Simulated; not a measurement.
# Layer-resolved density of states of four layers of 1T-ZrSSe

The density of states of four layers of 1T-ZrSSe, projected onto the atoms of each layer (PBE-D3(BJ), 12 × 12 k-points in the plane). Symbols along the top name the layers, the dashed line is the valence edge. The brightest or darkest 1 % of values share one colour.

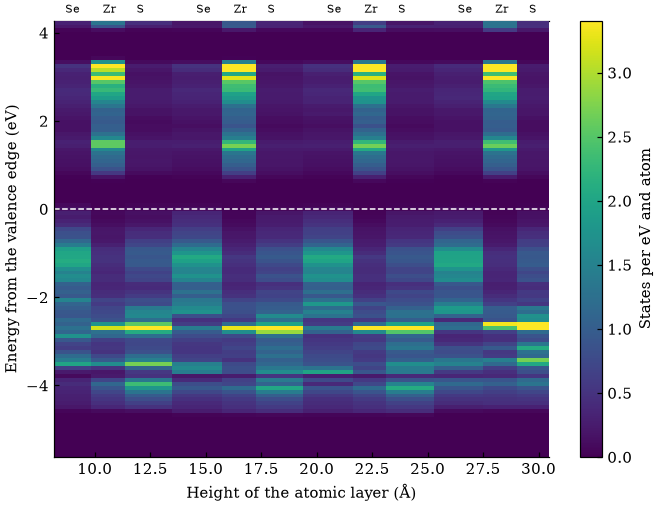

On this mesh of k-points the gap is 0.46 eV, and no layer has states in it. In the top 1 eV of the valence band the Se layer at 9.0 Å has the most states per atom (0.86 per eV), in the lowest 1 eV of the conduction band the Zr layers at 16.5, 22.4 and 28.3 Å (0.94). Only some of the empty bands were computed, so the map stops below the last of them and may lack states near its top. The sheet is a model: the run doesn't tell whether it can be made.

Measured cost: 68 s on 4 threads of Arm Neoverse V1, shared host (SCF, bands and DOS, PBE-D3(BJ), ZrSeS, 12 atoms, k-mesh 12×12×1, cutoff 420 eV).
